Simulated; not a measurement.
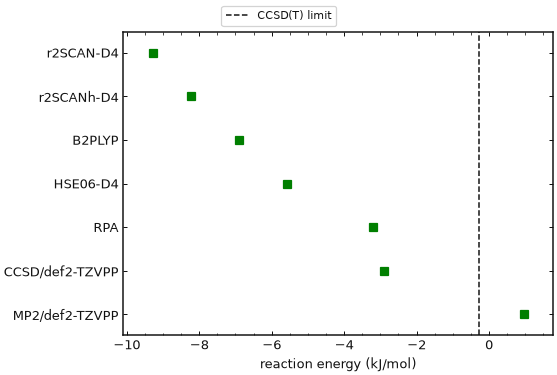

Electronic reaction energy of CH₇N₃Si (NC1(N)N[SiH2]1) + H₂O (O) → CH₆N₂OSi (NC1(O)N[SiH2]1) + NH₃ (N) (SMILES in brackets) at several levels (functionals in def2-TZVPP unless a basis is named), isolated molecules at PBE0-D4 triple-zeta geometries, minima by their frequencies, no zero-point or thermal terms. The line is frozen-core CCSD(T) at the basis limit (MP2 extrapolated from triple and quadruple zeta, plus CCSD(T) less MP2 in a smaller set). B2PLYP and RPA hold a correlation term that converges slowly with the basis, so part of the distance to the limit is basis error. No dispersion term is added to B2PLYP. The distance of CCSD/def2-TZVPP and MP2/def2-TZVPP to the limit includes basis error.

Question: What do zero-point energy and temperature add?

Answer: Zero-point change 1.2 kJ/mol; at 298.15 K and 1 bar the CCSD(T) limit plus thermal terms gives an enthalpy of reaction of 0.5 and a free energy of 0.3 kJ/mol (harmonic PBE0-D4 modes, ideal gas).

Question: Which level comes closest to the line (CCSD(T) limit), and which misses most?

Answer: Closest MP2/def2-TZVPP (1.0 kJ/mol), against −0.3 kJ/mol; farthest r2SCAN-D4 (−9.3 kJ/mol).
